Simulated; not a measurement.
# Run report: AcSe2, single-point calculation

AcSe2 (P1, 3 atoms in the cell), computed with DFT PBE, scalar-relativistic, plane waves, PAW, no spin polarisation.

The structure was built on a prototype by a generator; it need not be a known phase. It belongs to a series of runs on one base structure; here: atom 2 (Se) moved 0.02 A along x. Figures and captions count atoms from 1; the log counts them from 0 in places.

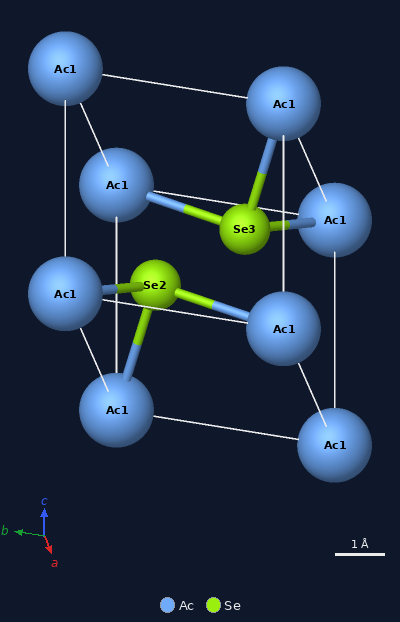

Figure 1. The structure (ball-and-stick view of the cell of the calculation, seen at an oblique angle; atoms are numbered from 1 in the order of the input). Near neighbours in the crystal (not all of them lie inside the picture): Ac has 6 Se at 3.09 to 3.12 Å; Se has 3 Ac at 3.09 to 3.12 Å.

### Input
```yaml
crystal:
  lattice:
    - [4.7504467346, 0.0, 0.0]
    - [-2.3752233673, 4.1140075515, 0.0]
    - [0.0, 0.0, 5.5020190853]
  atoms:
    - { symbol: Ac, position: [0.0, 0.0, 0.0] }
    - { symbol: Se, position: [0.3375434637, 0.6666666667, 0.2646858732] }
    - { symbol: Se, position: [0.6666666667, 0.3333333333, 0.7353141268] }
basis:
  ecutwfc: 600
  ecutrho_ratio: 5
kpoints:
  mp_grid: { grid: [8, 8, 6] }
hamiltonian:
  xc: pbe
scf:
  occupations: { method: gaussian, width: 0.05 }
output:
  forces: true
  stress: true
  eigenvalues: true
  write_density: true
  write_potential: true
  elf: true
  volumetric_format: npy
```

Hardware: 2 threads of Arm Neoverse V2, 24 GiB of memory available, shared host.

Launch command:
```bash
dft run input.yaml --threads 2 --pin off --max-ram 3072MiB --backend cpu --events-out ev --progress --plain --runs-dir out
```

### Output
```
Engine: dft, aarch64-unknown-linux-gnu
Pseudopotentials: kind: paw
Pseudopotential: Ac, paw, valence charge 21, recommended cutoff 590 eV (normal), Ac.paw
Pseudopotential: Se, paw, valence charge 16, recommended cutoff 420 eV (normal), Se.paw
Functional definition: PBE
  parameter kappa = 0.804
  parameter beta = 0.06672455060314922
  exchange = pbe_x(kappa = kappa, mu = beta*pi^2/3)
  correlation = pbe_c(beta = beta)
Crystal: 3 atoms, lattice volume = 107.528 Å³
Basis set: ecut = 600 eV, 3597 PW (Γ), exchange–correlation on 90×90×100 points (8 copies of the dense FFT grid, shifted against one another)
Bands: 32, of which v1, the nominal top of the filled ones, is band 27 counted from 1 (26 counted from 0)
Symmetry: 1 space group operations
Space group: P1 (ITA 1), of the structure as read, at distance tolerance 4.8e-5 Å
k-points: 196 of 384 (time reversal used)
Non-local potential: Ac, projectors of the file, l = 0: 3, l = 1: 3, l = 2: 3, l = 3: 3
Non-local potential: Se, projectors of the file, l = 0: 2, l = 1: 2, l = 2: 3, l = 3: 1
PAW form: soft (Blöchl's): semilocal exchange-correlation on the pseudo side does not see the compensation charge
PAW one-centre angular grid: Ac, 590 points (default); XC on 64 Gauss nodes
PAW one-centre angular grid: Se, 590 points (default); XC on 64 Gauss nodes
Initial density: superposition of atomic densities (chi_scale 0.1, normalization cell, long waves kept (reshape's long-wave potential 0.01 eV rms))
Initial wavefunctions: pseudopotential atomic-orbital guess
Functional: x = pbe(κ = 0.804, μ = 0.2195149727645171), c = pbe(β = 0.06672455060314922)
SCF iter   1: F=—  HF=-26981.019383 eV  |F-HF|=—  |Δ(HF+E_count)|=         —  Δρ=7.53e-2  dr2=1.75e1  ethr=3.10e-3  ⟨swp⟩=12.6  Hψ=36629  notcnv=0
preconditioner: auto → LDOS  [metal: Δε(μ)=0.006 eV  Ē_g=5.740 eV  σ=0.050 eV  W_gap=0.07  n_scr=22 (ndim 8)  ℏωp=13.9 eV  f_vac=0.021  D(μ)=3.14/eV (n_scr^D=22)  β→1.0]
SCF iter   2: F=—  HF=-26976.997113 eV  |F-HF|=—  |Δ(HF+E_count)|=    4.02e0  Δρ=3.87e-2  dr2=1.58e0  ethr=3.10e-3  ⟨swp⟩=4.7  Hψ=16696  notcnv=0  defer=202
SCF iter   3: F=—  HF=-26976.748701 eV  |F-HF|=—  |Δ(HF+E_count)|=   2.48e-1  Δρ=1.55e-2  dr2=4.27e-1  ethr=2.97e-3  ⟨swp⟩=5.5  Hψ=15869  notcnv=0  defer=213
SCF iter   4: F=—  HF=-26976.618575 eV  |F-HF|=—  |Δ(HF+E_count)|=   1.30e-1  Δρ=4.21e-3  dr2=2.92e-2  ethr=8.05e-4  ⟨swp⟩=4.2  Hψ=13505  notcnv=0  defer=209
SCF iter   5: F=—  HF=-26976.606894 eV  |F-HF|=—  |Δ(HF+E_count)|=   1.17e-2  Δρ=9.25e-4  dr2=1.64e-3  ethr=5.51e-5  ⟨swp⟩=4.3  Hψ=12476  notcnv=0  defer=211
SCF iter   6: F=—  HF=-26976.606637 eV  |F-HF|=—  |Δ(HF+E_count)|=   2.57e-4  Δρ=3.27e-4  dr2=7.72e-5  ethr=3.09e-6  ⟨swp⟩=2.1  Hψ=10758  notcnv=0  defer=208
SCF iter   7: F=—  HF=-26976.606730 eV  |F-HF|=—  |Δ(HF+E_count)|=   9.25e-5  Δρ=7.98e-5  dr2=1.06e-5  ethr=1.46e-7  ⟨swp⟩=2.0  Hψ=10516  notcnv=0  defer=205
SCF iter   8: F=—  HF=-26976.606735 eV  |F-HF|=—  |Δ(HF+E_count)|=   4.81e-6  Δρ=1.86e-5  dr2=8.30e-7  ethr=2.00e-8  ⟨swp⟩=2.0  Hψ=7545  notcnv=0  defer=204
SCF iter   9: F=-26976.606735 eV  HF=-26976.606735 eV  |F-HF|=1.97e-8  |Δ(HF+E_count)|=   1.72e-7  Δρ=3.85e-6  dr2=3.30e-8  ethr=1.89e-10  ⟨swp⟩=22.2  Hψ=65198  notcnv=0
SCF 1 converged in 9 iterations: F = -26976.606735 eV  dr2 = 3.30e-8
  greatest PAW one-centre occupation: 1.000 electrons in one spin orbital (limit 2), on the Se atom at site 2 (counted from 0), in its partial waves of l = 2
```

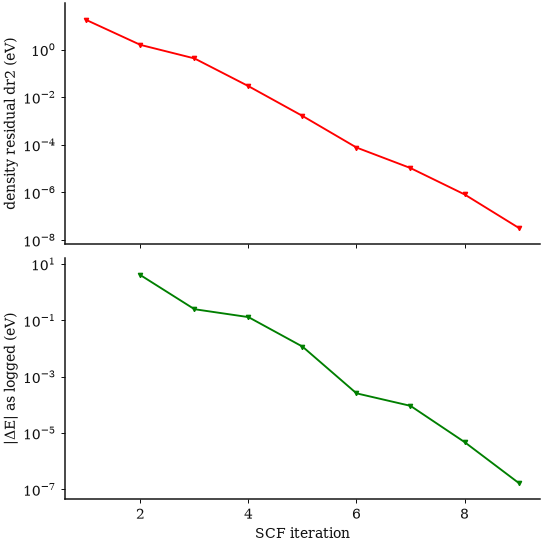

Figure 2. Convergence of the self-consistent field: density residual dr2 and size of the energy change against the SCF iteration. The residual falls at every step.

```
SCF converged after 9 iterations
Free energy (F): -26976.606735 eV
Harris-Foulkes:  -26976.606735 eV  (|F-HF|=1.97e-8)
Internal energy: -26976.601520 eV  (E = F + TS)
E sigma→0 (E₀):  -26976.604127 eV
Entropy (-TS):   -0.005215 eV (-1.738 meV/atom)
Fermi energy:    7.146043 eV
--- Per-component energies (eV) ---
  E_band       = -1485.478228
  E_kinetic    = 633.021964
  E_local      = -8936.358811  (includes V_loc(G=0)·N_el)
  E_nonlocal   = -561.139362
  E_hartree    = 3897.961376
  E_xc         = -826.132614
  E_vxc        = -418.374504  (∫ρ·V_xc dr)
  E_paw        = -15473.219635  (= ΣΔE_a)
  E_vpaw       = 1.448320  (= ΣTr[D̂ρ^β])
  E_aug_tail   = 0.000576  (compensation charges beyond the density's cutoff)
  E_ewald      = -5710.735012
  E_smearing   = -0.005215  (= −TS)
  E_closure    = -0.000000  (closes the sum)
  Σ components = -26976.606735   (vs F -26976.606735, Δ=0.00e0)
--- Forces (eV/Å), atoms counted from 1 ---
  atom   1  Ac     0.04789220     0.00124934    -0.00157454
  atom   2  Se    -0.05506388    -0.00133979     0.00388982
  atom   3  Se     0.00717346     0.00009029    -0.00244878
  max |Σ_I F_I| component: 1.33e-4 eV/Å
--- Stress (GPa, compression-positive) ---
        0.020001       0.120115      -0.153398
        0.120115       0.017827      -0.002158
       -0.153398      -0.002158       0.025761
  P = ⅓ Tr σ = 0.0212 GPa (0.212 kbar)
--- Band table (eV; the first three rows and the last of 196) ---
  k-point 0: bands = ["-66.1690", "-66.1506", "-66.1498", "-66.1164", "-66.1160", "-38.9870", "-38.9866", "-38.9719", "-38.9712", "-38.9712", "-38.9701", "-38.9207", "-38.9206", "-38.9204", "-38.9203", "-26.9365", "-7.0071", "-6.6133", "-6.6099", "-4.4944", "-3.2485", "4.6750", "5.1601", "5.1621", "7.0535", "7.0648", "7.6023", "10.2763", "10.9561", "10.9763", "11.7766", "12.4326"]
  k-point 1: bands = ["-66.1690", "-66.1506", "-66.1498", "-66.1164", "-66.1160", "-38.9869", "-38.9866", "-38.9718", "-38.9712", "-38.9712", "-38.9701", "-38.9207", "-38.9206", "-38.9204", "-38.9203", "-26.9364", "-7.0267", "-6.6127", "-6.6093", "-4.4176", "-3.3171", "4.8040", "5.2108", "5.2116", "6.9438", "6.9496", "7.2292", "10.5546", "10.8258", "10.8439", "11.9814", "12.7702"]
  k-point 2: bands = ["-66.1690", "-66.1506", "-66.1498", "-66.1164", "-66.1160", "-38.9869", "-38.9866", "-38.9718", "-38.9713", "-38.9712", "-38.9701", "-38.9207", "-38.9206", "-38.9204", "-38.9203", "-26.9363", "-7.0644", "-6.6115", "-6.6081", "-4.2289", "-3.4906", "5.1727", "5.3251", "5.3337", "6.5006", "6.7099", "6.7167", "10.5954", "10.6116", "11.0342", "12.5533", "13.2745"]
  k-point 195: bands = ["-66.1690", "-66.1506", "-66.1498", "-66.1164", "-66.1160", "-38.9869", "-38.9866", "-38.9718", "-38.9713", "-38.9712", "-38.9701", "-38.9207", "-38.9206", "-38.9204", "-38.9204", "-26.9281", "-7.2554", "-6.7972", "-6.6870", "-4.1236", "-3.2067", "4.4131", "5.4540", "5.4772", "6.8389", "6.8914", "7.3865", "10.9901", "11.9489", "12.0323", "12.1425", "12.8095"]
```

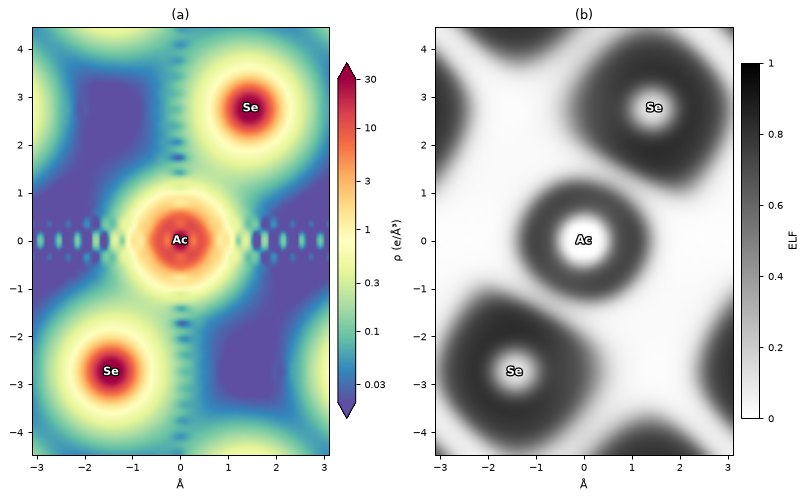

Figure 3. (a) valence electron density; (b) ELF on the (110) plane of the conventional cell. Atoms in the plane: Ac and Se. Ac–Se (3.11 Å): ρ at the midpoint is about 0.24 e/Å³; the ELF peaks at about 0.80 in the valence shell of Se, 0.9 Å from its nucleus, and drops to about 0.25 between the two atoms; a polar contact without a shared pair, in a metal. The density dies away to nearly zero in the voids. The strong features right at Ac lie inside the PAW spheres (semicore, d or f shells) and say nothing about bonding. In a PAW calculation such maps are meaningful between the atoms, not at the nuclei.

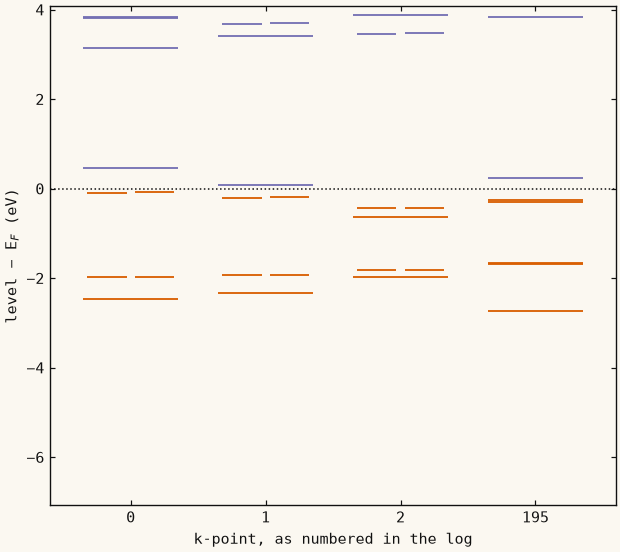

Figure 4. Kohn–Sham levels near the Fermi level (dotted) at the few k-points that the log prints; levels within 0.02 eV of each other stand side by side. The system is metallic on the full mesh.

### Summary

- outcome: converged
- space group (tolerance 0.01 Å): P1 (1)
- electrons treated: 53
- free energy: −26976.6067 eV
- Fermi energy: 7.146 eV
- gap on the k-point mesh: none (metallic)
- pressure: 0.02 GPa
- largest force (length of the vector): 0.055 eV/Å
- wall time: 73 s (CPU time 2.4 min)
- peak memory: 1.1 GiB

### Remarks

Spin–orbit coupling is left out, which matters for Ac.
